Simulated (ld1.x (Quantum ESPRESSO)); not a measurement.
# Dy: generating and testing an ultrasoft potential

Aim: build the potential from the settings below, then test how well it stands in for the atom: other configurations, scattering, ghost states and the plane-wave cutoff that it needs.

Method: ld1.x (Quantum ESPRESSO) 7.5, LDA (PW92), scalar-relativistic.

## 1. Starting point

Typed settings, in words:

* element: dysprosium (Dy, Z = 66)
* type: ultrasoft
* frozen core: [Kr] 4d10
* valence charge: 20
* reference configuration: 4f10 5s2 5p6 5d0 6s2 6p0
* partial waves: 5s (bound): rcut 1.70, rcutus 2.15 bohr; 6s (bound): rcut 1.70, rcutus 2.15 bohr; 5p (bound): rcut 2.05, rcutus 2.20 bohr; 6p (bound, empty): rcut 2.05, rcutus 2.20 bohr; 5d (bound, empty): rcut 3.15, rcutus 4.10 bohr; 5d channel at 3.15 Ry: rcut 3.15, rcutus 4.10 bohr; 4f (bound): rcut 1.05, rcutus 1.45 bohr; 4f channel at 0.95 Ry: rcut 1.05, rcutus 1.45 bohr
* local potential: all-electron potential smoothed inside 2.35 bohr (lloc = -1)
* core correction: not asked for
* augmentation charge: PSQ, radius 0.90 bohr

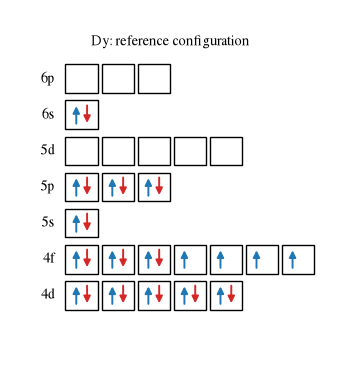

The outer shells as boxes. The arrows follow Hund's rule for the drawing; the calculation itself is spin-unpolarised.

## 2. Generating the potential

Contents of Dy.in:

```
 &input
   title='Dy', zed=66., rel=1, dft='PW', iswitch=3,
   config='[Xe] 4f10 5d0 6s2 6p0',
   nld=4, rlderiv=4.45, eminld=-6.0, emaxld=5.0, deld=0.02
 /
 &inputp
   pseudotype=3, tm=.true., lloc=-1, rcloc=2.35,
   nlcc=.false.,
   which_augfun='PSQ', rmatch_augfun=0.90,
   file_pseudopw='Dy.UPF', file_wfcaegen='ae.wfc', file_wfcncgen='nc.wfc', file_beta='beta', file_chi='chi', file_wfcusgen='us.wfc'
 /
8
5S  1  0   2.00   0.00  1.70  2.15  0.0
6S  2  0   2.00   0.00  1.70  2.15  0.0
5P  2  1   6.00   0.00  2.05  2.20  0.0
6P  3  1   0.00   0.00  2.05  2.20  0.0
5D  3  2   0.00   0.00  3.15  4.10  0.0
5D  3  2   0.00   3.15  3.15  4.10  0.0
4F  4  3  10.00   0.00  1.05  1.45  0.0
4F  4  3   0.00   0.95  1.05  1.45  0.0
 &test
   configts(1)='4f10 5s2 5p6 5d0 6s2 6p0'
 /
```

On the command line:

```bash
$ ld1.x < Dy.in > Dy.out
```

What the program wrote to Dy.out (without the banner and most projector matrices):

```text
     Program LD1 v.7.5
     --------------------------- All-electron run ----------------------------

     Dy
     scalar relativistic calculation

     atomic number is 66.00
     dft =PW   lsd =0 sic =0 latt =0  beta=0.20 tr2=1.0E-14
     Exchange-correlation= PW
                           (   1   4   0   0   0   0   0)
     mesh =1265 r(mesh) = 100.51885 a.u. xmin = -7.00 dx = 0.01250
     1 Ry =  13.60569312 eV, c = 137.03599908

     n l     nl                  e(Ry)          e(Ha)          e(eV)
     1 0     1S 1( 2.00)     -3940.5108     -1970.2554    -53613.3811
     2 0     2S 1( 2.00)      -656.2677      -328.1338     -8928.9766
     2 1     2P 1( 6.00)      -582.5307      -291.2654     -7925.7346
     3 0     3S 1( 2.00)      -146.0383       -73.0192     -1986.9525
     3 1     3P 1( 6.00)      -123.4043       -61.7022     -1679.0012
     4 0     4S 1( 2.00)       -28.8429       -14.4215      -392.4281
     4 1     4P 1( 6.00)       -21.3877       -10.6939      -290.9949
     3 2     3D 1(10.00)       -94.2435       -47.1218     -1282.2484
     5 0     5S 1( 2.00)        -3.6064        -1.8032       -49.0679
     5 1     5P 1( 6.00)        -1.8726        -0.9363       -25.4775
     4 2     4D 1(10.00)       -11.2357        -5.6179      -152.8701
     4 3     4F 1(10.00)        -0.2441        -0.1221        -3.3217
     5 2     5D 1( 0.00)        -0.0981        -0.0490        -1.3345
     6 0     6S 1( 2.00)        -0.2863        -0.1432        -3.8958
     6 1     6P 1( 0.00)        -0.0888        -0.0444        -1.2077

     final scf error:  6.4E-15 reached in  30 iterations

     Etot =  -24298.709171 Ry,  -12149.354586 Ha, -330600.780272 eV

     Ekin =   26211.178094 Ry,   13105.589047 Ha,  356621.245542 eV
     Encl =  -59481.747355 Ry,  -29740.873677 Ha, -809290.400931 eV
     Eh   =    9482.026517 Ry,    4741.013259 Ha,  129009.542978 eV
     Exc  =    -510.166428 Ry,    -255.083214 Ha,   -6941.167861 eV

     normalization and overlap integrals

     s(1S/1S) =  1.000000  <r> =   0.0211  <r2> =    0.0006  r(max) =   0.0134
     s(2S/2S) =  1.000000  <r> =   0.0898  <r2> =    0.0095  r(max) =   0.0760
     s(2P/2P) =  1.000000  <r> =   0.0795  <r2> =    0.0077  r(max) =   0.0614
     s(3S/3S) =  1.000000  <r> =   0.2348  <r2> =    0.0630  r(max) =   0.2145
     s(3P/3P) =  1.000000  <r> =   0.2336  <r2> =    0.0632  r(max) =   0.2118
     s(4S/4S) =  1.000000  <r> =   0.5302  <r2> =    0.3174  r(max) =   0.4955
     s(4P/4P) =  1.000000  <r> =   0.5619  <r2> =    0.3594  r(max) =   0.5145
     s(3D/3D) =  1.000000  <r> =   0.2122  <r2> =    0.0529  r(max) =   0.1734
     s(5S/5S) =  1.000000  <r> =   1.3004  <r2> =    1.9069  r(max) =   1.1593
     s(5P/5P) =  1.000000  <r> =   1.5485  <r2> =    2.7386  r(max) =   1.3302
     s(4D/4D) =  1.000000  <r> =   0.6101  <r2> =    0.4323  r(max) =   0.5341
     s(4F/4F) =  1.000001  <r> =   0.8812  <r2> =    1.0914  r(max) =   0.5408
     s(5D/5D) =  1.000000  <r> =   3.4152  <r2> =   15.0001  r(max) =   2.1390
     s(6S/6S) =  1.000000  <r> =   4.0568  <r2> =   18.7713  r(max) =   3.3968
     s(6P/6P) =  1.000000  <r> =   5.8278  <r2> =   39.2004  r(max) =   4.7605

     ------------------------ End of All-electron run ------------------------

     --------------------- Generating US pseudopotential ---------------------

      Generating local potential from pseudized AE potential:
      Matching radius rcloc =   2.3500

      Local pseudo, rcloc= 2.364 Estimated cut-off energy=     4.45 Ry
      Wfc-us  5S rcutus= 2.139  Estimated cut-off energy=    12.09 Ry
      Wfc-us  6S rcutus= 2.139  Estimated cut-off energy=    24.43 Ry
      Wfc-us  5P rcutus= 2.193  Estimated cut-off energy=    17.35 Ry
      Wfc-us  6P rcutus= 2.193  Estimated cut-off energy=    30.44 Ry
      Wfc-us  5D rcutus= 4.097  Estimated cut-off energy=     6.85 Ry
      Wfc-us  5D rcutus= 4.097  Estimated cut-off energy=    11.70 Ry
      Wfc-us  4F rcutus= 1.434  Estimated cut-off energy=    77.42 Ry
      Wfc-us  4F rcutus= 1.434  Estimated cut-off energy=   120.22 Ry

     Q pseudized with Bessel functions
     Expected ecutrho=     786.3140 due to l1=  3   l2=  3

     ------------------- End of pseudopotential generation -------------------

     [... the all-electron block is printed once more ...]


     Computing logarithmic derivative in   4.44427
     Computing logarithmic derivative in   4.44427
     Computing the partial wave expansion
     R is outside the sphere for l=    0 j= 0.00
     R is outside the sphere for l=    0 j= 0.00
     R is outside the sphere for l=    1 j= 0.00
     R is outside the sphere for l=    1 j= 0.00
     R is outside the sphere for l=    2 j= 0.00
     R is outside the sphere for l=    2 j= 0.00
     R is outside the sphere for l=    3 j= 0.00
     R is outside the sphere for l=    3 j= 0.00

     ---------------------- Testing the pseudopotential ----------------------

     Dy
     scalar relativistic calculation

     atomic number is 66.00   valence charge is 20.00
     dft =PW   lsd =0 sic =0 latt =0  beta=0.20 tr2=1.0E-14
     mesh =1265 r(mesh) = 100.51885 xmin = -7.00 dx = 0.01250

     n l     nl             e AE (Ry)        e PS (Ry)    De AE-PS (Ry)
     4 3     4F   1(10.00)       -0.24414       -0.24410       -0.00004
     1 0     5S   1( 2.00)       -3.60642       -3.60639       -0.00003
     2 1     5P   1( 6.00)       -1.87256       -1.87254       -0.00003
     3 2     5D   1( 0.00)       -0.09808       -0.09807       -0.00001
     2 0     6S   1( 2.00)       -0.28634       -0.28633       -0.00001
     3 1     6P   1( 0.00)       -0.08876       -0.08876       -0.00000

     eps = 4.1E-15  iter =  8

     Etot =  -24298.709171 Ry,  -12149.354586 Ha, -330600.780272 eV
     Etotps =  -297.902837 Ry,    -148.951419 Ha,   -4053.174587 eV

     Ekin =      70.899545 Ry,      35.449773 Ha,     964.637454 eV
     Encl =    -628.643764 Ry,    -314.321882 Ha,   -8553.134138 eV
     Ehrt =     285.746999 Ry,     142.873500 Ha,    3887.785980 eV
     Ecxc =     -29.575639 Ry,     -14.787820 Ha,    -402.397069 eV
     Epseu=       3.670022 Ry,       1.835011 Ha,      49.933187 eV

     ---------------------- End of pseudopotential test ----------------------
```

Run time: 2.7 s. Hardware: 1 thread of Neoverse-V1, shared host. This counts the later configuration tests of the new file too.

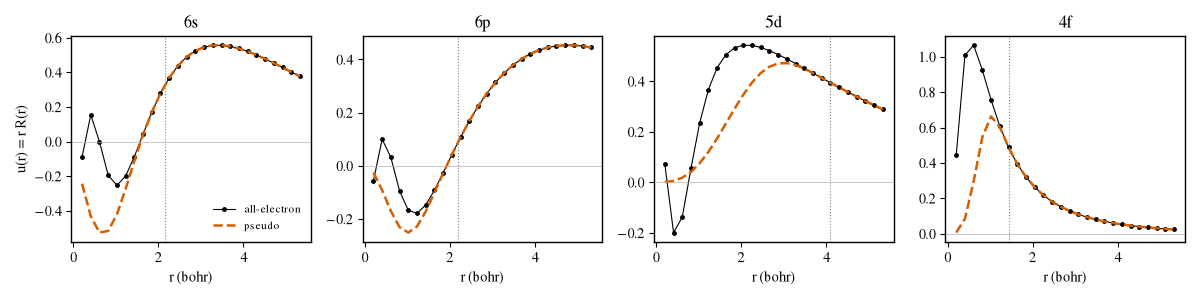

All-electron and pseudo partial waves (6s, 6p, 5d, 4f), with the matching radii dotted. The curves join 26 sampled radii, too few to resolve the innermost nodes.

[end of part 1 of 2]
